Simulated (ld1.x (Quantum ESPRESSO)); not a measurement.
# Cd: generating and testing a PAW potential, part 2 of 2

Aim: build the potential from the settings below, then test how well it stands in for the atom: other configurations, scattering, ghost states and the plane-wave cutoff that it needs.

ld1.x (Quantum ESPRESSO) 7.5; PBE, scalar-relativistic. Earlier steps stand in the parts before.

## 3. Testing the new file in other configurations

Cd.test.in reads:

```
 &input
   title='Cd', zed=48., rel=1, dft='PBE', iswitch=2,
   config='[Kr] 4d10 5s2 5p0'
 /
 &test
   file_pseudo='Cd.UPF', nconf=8,
   configts(1)='4s2 4p6 4d10 5s2 5p0',
   configts(2)='4s2 4p6 4d10 5s1 5p0',
   configts(3)='4s2 4p6 4d10 5s0 5p0',
   configts(4)='4s2 4p6 4d9 5s0 5p0',
   configts(5)='4s2 4p6 4d8 5s0 5p0',
   configts(6)='4s2 4p6 4d10 5s1.5 5p0',
   configts(7)='4s2 4p6 4d10 5s1 5p1',
   configts(8)='4s2 4p6 4d9 5s2 5p1'
 /
```

Run with:

```bash
$ ld1.x < Cd.test.in > Cd.test.out
```

Cd.test.out, the pseudopotential blocks:

```text
     ---------------------- Testing the pseudopotential ----------------------

     Cd
     scalar relativistic calculation

     atomic number is 48.00   valence charge is 20.00
     dft =SLA  PW   PBX  PBC   lsd =0 sic =0 latt =0  beta=0.20 tr2=1.0E-14
     mesh =1239 r(mesh) =  99.86297 xmin = -7.00 dx = 0.01250

     n l     nl             e AE (Ry)        e PS (Ry)    De AE-PS (Ry)
     1 0     4S   1( 2.00)       -7.78479       -7.78471       -0.00008
     2 1     4P   1( 6.00)       -4.92199       -4.92192       -0.00007
     3 2     4D   1(10.00)       -0.86235       -0.86231       -0.00004
     2 0     5S   1( 2.00)       -0.41595       -0.41594       -0.00001
     3 1     5P   1( 0.00)       -0.08698       -0.08698       -0.00000

     eps = 1.4E-15  iter =  8

     Etot =  -11189.313619 Ry,   -5594.656809 Ha, -152238.367353 eV
     Etotps =  -606.110063 Ry,    -303.055031 Ha,   -8246.547516 eV

     Ekin =     444.544431 Ry,     222.272216 Ha,    6048.335113 eV
     Encl =   -1033.296374 Ry,    -516.648187 Ha,  -14058.713364 eV
     Ehrt =     291.245612 Ry,     145.622806 Ha,    3962.598422 eV
     Ecxc =    -308.603733 Ry,    -154.301866 Ha,   -4198.767687 eV
     (Ecc =     -24.389280 Ry,     -12.194640 Ha,    -331.833059 eV)

     ---------------------- End of pseudopotential test ----------------------

     ---------------------- Testing the pseudopotential ----------------------

     Cd
     scalar relativistic calculation

     atomic number is 48.00   valence charge is 20.00
     dft =SLA  PW   PBX  PBC   lsd =0 sic =0 latt =0  beta=0.20 tr2=1.0E-14
     mesh =1239 r(mesh) =  99.86297 xmin = -7.00 dx = 0.01250

     n l     nl             e AE (Ry)        e PS (Ry)    De AE-PS (Ry)
     1 0     4S   1( 2.00)       -8.43427       -8.43460        0.00033
     2 1     4P   1( 6.00)       -5.57265       -5.57288        0.00023
     3 2     4D   1(10.00)       -1.50745       -1.50754        0.00008
     2 0     5S   1( 1.00)       -0.95974       -0.95964       -0.00009
     3 1     5P   1( 0.00)       -0.54202       -0.54221        0.00019

     eps = 7.8E-16  iter = 13

     Etot =  -11188.632128 Ry,   -5594.316064 Ha, -152229.095197 eV
     Etotps =  -605.428497 Ry,    -302.714248 Ha,   -8237.274336 eV
     dEtot_ae =       0.681491 Ry
     dEtot_ps =       0.681566 Ry,   Delta E=      -0.000075 Ry

     Ekin =     443.729900 Ry,     221.864950 Ha,    6037.252855 eV
     Encl =   -1019.624052 Ry,    -509.812026 Ha,  -13872.691947 eV
     Ehrt =     278.650690 Ry,     139.325345 Ha,    3791.235782 eV
     Ecxc =    -308.185036 Ry,    -154.092518 Ha,   -4193.071026 eV
     (Ecc =     -24.389280 Ry,     -12.194640 Ha,    -331.833059 eV)

     ---------------------- End of pseudopotential test ----------------------

     ---------------------- Testing the pseudopotential ----------------------

     Cd
     scalar relativistic calculation

     atomic number is 48.00   valence charge is 20.00
     dft =SLA  PW   PBX  PBC   lsd =0 sic =0 latt =0  beta=0.20 tr2=1.0E-14
     mesh =1239 r(mesh) =  99.86297 xmin = -7.00 dx = 0.01250

     n l     nl             e AE (Ry)        e PS (Ry)    De AE-PS (Ry)
     1 0     4S   1( 2.00)       -9.17447       -9.17620        0.00173
     2 1     4P   1( 6.00)       -6.31349       -6.31480        0.00131
     3 2     4D   1(10.00)       -2.23756       -2.23824        0.00068
     2 0     5S   1( 0.00)       -1.56658       -1.56646       -0.00012
     3 1     5P   1( 0.00)       -1.07267       -1.07385        0.00118

     eps = 8.2E-15  iter = 16

     Etot =  -11187.373385 Ry,   -5593.686692 Ha, -152211.969123 eV
     Etotps =  -604.169667 Ry,    -302.084833 Ha,   -8220.147081 eV
     dEtot_ae =       1.940234 Ry
     dEtot_ps =       1.940396 Ry,   Delta E=      -0.000162 Ry

     Ekin =     442.002468 Ry,     221.001234 Ha,    6013.749940 eV
     Encl =   -1003.431883 Ry,    -501.715941 Ha,  -13652.386268 eV
     Ehrt =     264.977403 Ry,     132.488702 Ha,    3605.201236 eV
     Ecxc =    -307.717655 Ry,    -153.858828 Ha,   -4186.711988 eV
     (Ecc =     -24.389280 Ry,     -12.194640 Ha,    -331.833059 eV)

     ---------------------- End of pseudopotential test ----------------------

     ---------------------- Testing the pseudopotential ----------------------

     Cd
     scalar relativistic calculation

     atomic number is 48.00   valence charge is 20.00
     dft =SLA  PW   PBX  PBC   lsd =0 sic =0 latt =0  beta=0.20 tr2=1.0E-14
     mesh =1239 r(mesh) =  99.86297 xmin = -7.00 dx = 0.01250

     n l     nl             e AE (Ry)        e PS (Ry)    De AE-PS (Ry)
     1 0     4S   1( 2.00)      -10.39555      -10.41194        0.01639  !
     2 1     4P   1( 6.00)       -7.51668       -7.53005        0.01336  !
     3 2     4D   1( 9.00)       -3.36791       -3.37714        0.00923  !
     2 0     5S   1( 0.00)       -2.37125       -2.37372        0.00247
     3 1     5P   1( 0.00)       -1.77919       -1.79206        0.01288  !

     eps = 8.7E-15  iter = 15

     Etot =  -11184.579779 Ry,   -5592.289889 Ha, -152173.960183 eV
     Etotps =  -601.371248 Ry,    -300.685624 Ha,   -8182.072654 eV
     dEtot_ae =       4.733840 Ry
     dEtot_ps =       4.738815 Ry,   Delta E=      -0.004975 Ry

     Ekin =     435.467509 Ry,     217.733755 Ha,    5924.837294 eV
     Encl =    -974.471330 Ry,    -487.235665 Ha,  -13258.357880 eV
     Ehrt =     244.032908 Ry,     122.016454 Ha,    3320.236852 eV
     Ecxc =    -306.400334 Ry,    -153.200167 Ha,   -4168.788920 eV
     (Ecc =     -24.389280 Ry,     -12.194640 Ha,    -331.833059 eV)

     ---------------------- End of pseudopotential test ----------------------

     ---------------------- Testing the pseudopotential ----------------------

     Cd
     scalar relativistic calculation

     atomic number is 48.00   valence charge is 20.00
     dft =SLA  PW   PBX  PBC   lsd =0 sic =0 latt =0  beta=0.20 tr2=1.0E-14
     mesh =1239 r(mesh) =  99.86297 xmin = -7.00 dx = 0.01250

     n l     nl             e AE (Ry)        e PS (Ry)    De AE-PS (Ry)
     1 0     4S   1( 2.00)      -11.72217      -11.76103        0.03886  !
     2 1     4P   1( 6.00)       -8.82086       -8.85183        0.03098  !
     3 2     4D   1( 8.00)       -4.59522       -4.61919        0.02398  !
     2 0     5S   1( 0.00)       -3.24650       -3.25590        0.00940  !
     3 1     5P   1( 0.00)       -2.56540       -2.61052        0.04512  !

     eps = 9.5E-15  iter = 11

     Etot =  -11180.606266 Ry,   -5590.303133 Ha, -152119.897787 eV
     Etotps =  -597.381054 Ry,    -298.690527 Ha,   -8127.783299 eV
     dEtot_ae =       8.707353 Ry
     dEtot_ps =       8.729009 Ry,   Delta E=      -0.021656 Ry

     Ekin =     426.473801 Ry,     213.236901 Ha,    5802.471665 eV
     Encl =    -941.413780 Ry,    -470.706890 Ha,  -12808.586992 eV
     Ehrt =     222.440686 Ry,     111.220343 Ha,    3026.459717 eV
     Ecxc =    -304.881762 Ry,    -152.440881 Ha,   -4148.127689 eV
     (Ecc =     -24.389280 Ry,     -12.194640 Ha,    -331.833059 eV)

     ---------------------- End of pseudopotential test ----------------------

     ---------------------- Testing the pseudopotential ----------------------

     Cd
     scalar relativistic calculation

     atomic number is 48.00   valence charge is 20.00
     dft =SLA  PW   PBX  PBC   lsd =0 sic =0 latt =0  beta=0.20 tr2=1.0E-14
     mesh =1239 r(mesh) =  99.86297 xmin = -7.00 dx = 0.01250

     n l     nl             e AE (Ry)        e PS (Ry)    De AE-PS (Ry)
     1 0     4S   1( 2.00)       -8.09653       -8.09657        0.00004
     2 1     4P   1( 6.00)       -5.23434       -5.23436        0.00001
     3 2     4D   1(10.00)       -1.17254       -1.17253       -0.00001
     2 0     5S   1( 1.50)       -0.67852       -0.67848       -0.00004
     3 1     5P   1( 0.00)       -0.30181       -0.30184        0.00003

     eps = 8.8E-15  iter = 10

     Etot =  -11189.040914 Ry,   -5594.520457 Ha, -152234.657016 eV
     Etotps =  -605.837323 Ry,    -302.918661 Ha,   -8242.836698 eV
     dEtot_ae =       0.272705 Ry
     dEtot_ps =       0.272740 Ry,   Delta E=      -0.000035 Ry

     Ekin =     444.240569 Ry,     222.120285 Ha,    6044.200861 eV
     Encl =   -1026.799820 Ry,    -513.399910 Ha,  -13970.323248 eV
     Ehrt =     285.124276 Ry,     142.562138 Ha,    3879.313407 eV
     Ecxc =    -308.402349 Ry,    -154.201174 Ha,   -4196.027718 eV
     (Ecc =     -24.389280 Ry,     -12.194640 Ha,    -331.833059 eV)

     ---------------------- End of pseudopotential test ----------------------

     ---------------------- Testing the pseudopotential ----------------------

     Cd
     scalar relativistic calculation

     atomic number is 48.00   valence charge is 20.00
     dft =SLA  PW   PBX  PBC   lsd =0 sic =0 latt =0  beta=0.20 tr2=1.0E-14
     mesh =1239 r(mesh) =  99.86297 xmin = -7.00 dx = 0.01250

     n l     nl             e AE (Ry)        e PS (Ry)    De AE-PS (Ry)
     1 0     4S   1( 2.00)       -7.93034       -7.93002       -0.00032
     2 1     4P   1( 6.00)       -5.06808       -5.06775       -0.00034
     3 2     4D   1(10.00)       -1.00419       -1.00388       -0.00031
     2 0     5S   1( 1.00)       -0.50918       -0.50903       -0.00015
     3 1     5P   1( 1.00)       -0.15257       -0.15251       -0.00006

     eps = 8.2E-15  iter = 11

     Etot =  -11188.970706 Ry,   -5594.485353 Ha, -152233.701793 eV
     Etotps =  -605.767137 Ry,    -302.883569 Ha,   -8241.881774 eV
     dEtot_ae =       0.342912 Ry
     dEtot_ps =       0.342926 Ry,   Delta E=      -0.000013 Ry

     Ekin =     444.083974 Ry,     222.041987 Ha,    6042.070265 eV
     Encl =   -1029.834926 Ry,    -514.917463 Ha,  -14011.617977 eV
     Ehrt =     288.445450 Ry,     144.222725 Ha,    3924.500278 eV
     Ecxc =    -308.461635 Ry,    -154.230817 Ha,   -4196.834340 eV
     (Ecc =     -24.389280 Ry,     -12.194640 Ha,    -331.833059 eV)

     ---------------------- End of pseudopotential test ----------------------

     ---------------------- Testing the pseudopotential ----------------------

     Cd
     scalar relativistic calculation

     atomic number is 48.00   valence charge is 20.00
     dft =SLA  PW   PBX  PBC   lsd =0 sic =0 latt =0  beta=0.20 tr2=1.0E-14
     mesh =1239 r(mesh) =  99.86297 xmin = -7.00 dx = 0.01250

     n l     nl             e AE (Ry)        e PS (Ry)    De AE-PS (Ry)
     1 0     4S   1( 2.00)       -8.26695       -8.26818        0.00122
     2 1     4P   1( 6.00)       -5.38927       -5.38977        0.00050
     3 2     4D   1( 9.00)       -1.26867       -1.26755       -0.00112
     2 0     5S   1( 2.00)       -0.58792       -0.58678       -0.00115
     3 1     5P   1( 1.00)       -0.18563       -0.18587        0.00024

     eps = 4.0E-15  iter = 23

     Etot =  -11188.384156 Ry,   -5594.192078 Ha, -152225.721371 eV
     Etotps =  -605.180432 Ry,    -302.590216 Ha,   -8233.899248 eV
     dEtot_ae =       0.929463 Ry
     dEtot_ps =       0.929631 Ry,   Delta E=      -0.000168 Ry

     Ekin =     441.124959 Ry,     220.562479 Ha,    6001.810816 eV
     Encl =   -1021.458006 Ry,    -510.729003 Ha,  -13897.644164 eV
     Ehrt =     283.015268 Ry,     141.507634 Ha,    3850.618885 eV
     Ecxc =    -307.862653 Ry,    -153.931327 Ha,   -4188.684785 eV
     (Ecc =     -24.389280 Ry,     -12.194640 Ha,    -331.833059 eV)

     ---------------------- End of pseudopotential test ----------------------
```

Excitation and ionisation energies from 4s2 4p6 4d10 5s2 5p0, with the error of the potential.

```tsv
valence configuration	charge	ΔE all-electron (eV)	error AE − PS (meV)
4s2 4p6 4d10 5s1 5p0	+1	9.272	-1.0
4s2 4p6 4d10 5s0 5p0	+2	26.398	-2.2
4s2 4p6 4d9 5s0 5p0	+3	64.407	-68
4s2 4p6 4d8 5s0 5p0	+4	118.470	-295
4s2 4p6 4d10 5s1.5 5p0	+0.5	3.710	-0.5
4s2 4p6 4d10 5s1 5p1	0	4.666	-0.2
4s2 4p6 4d9 5s2 5p1	0	12.646	-2.3
```

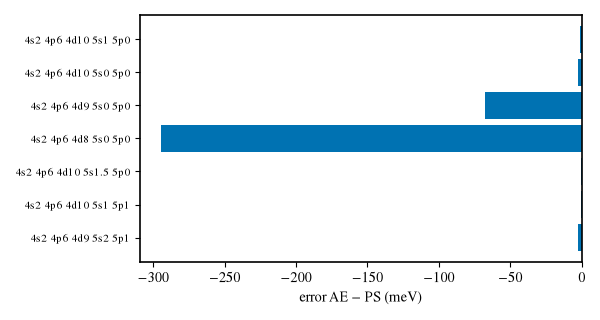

Error of the potential in each test configuration.

## 4. Does it scatter like the atom?

Taken from the files of the generation run. The phase is arctan(r·u′/u) with u = r·R, unwrapped, with energies in Ry. A pole is an energy at which the radial function vanishes at the test radius. The pseudo phase is shifted by a multiple of π to meet the all-electron one at the reference energy. Levels narrower than the energy grid can be missing from the poles. Left out: p, where the overlap operator is not positive , so their phases aren't trusted. The last column is the largest difference on the grid between −1 and +1 Ry.

| channel | radius (bohr) | reference (Ry) | poles AE | poles PS | window around the reference with phases within 0.05 rad (Ry) | largest difference near zero (rad) |
| --- | --- | --- | --- | --- | --- | --- |
| s | 1.96 | -0.42 | -7.69 | -7.69 | the whole range | 0.000 |
| d | 1.96 | -0.86 | -0.12 | -0.12 | below 3.5 | 0.000 |

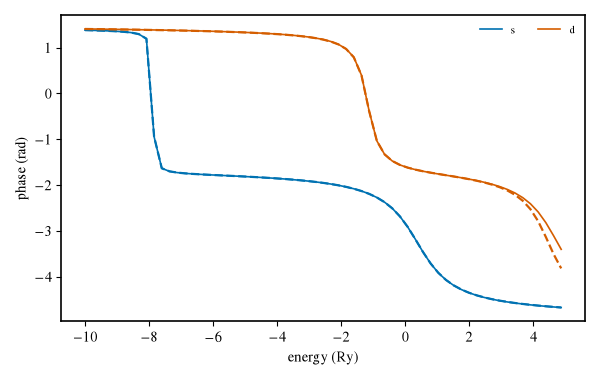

All-electron (solid) and pseudo (dashed) phases against energy.

## 5. Cutoff and ghost test in a Bessel basis

This step uses the generator's waves and projectors in a separate script. Basis: spherical Bessel functions vanishing at 20 bohr, q² up to the cutoff; potential fixed at the reference.

No cutoffs are read. The overlap operator is not positive in p (lowest eigenvalue -2.457), so the test is not defined there. The ghost test is not conclusive.

## 6. Summary of results

What follows sums up all 2 parts.

| quantity | value |
| --- | --- |
| cutoffs | not determined |
| bound ghosts | not determined |
| largest test error (AE − PS) | -295 meV, for 4s2 4p6 4d8 5s0 5p0 |
| largest phase difference near zero energy, channels read | 0.000 rad |
| lowest eigenvalue of the overlap (Bessel basis) | -2.457 (p) |
| density cutoff estimated by the generator | 200 Ry |

In words: The overlap operator is not positive definite in p, so a plane-wave run would break down once the basis is large enough. By total energies transferability is fair for so large an energy: the largest error is 295 meV on 118.5 eV, for 4s2 4p6 4d8 5s0 5p0. That test lies far up in energy; among those under 40 eV, nearer to bonding, the largest error is 2.3 meV. No cutoffs are read. Ghosts could not be judged. Near zero energy the phases of the channels with partial waves that could be evaluated agree within 0.001 rad. These are tests on the free atom; a crystal test is still owed.

The run behind this took 2.2 s of wall time on one thread of Arm Neoverse V1. The machine was shared with other jobs.
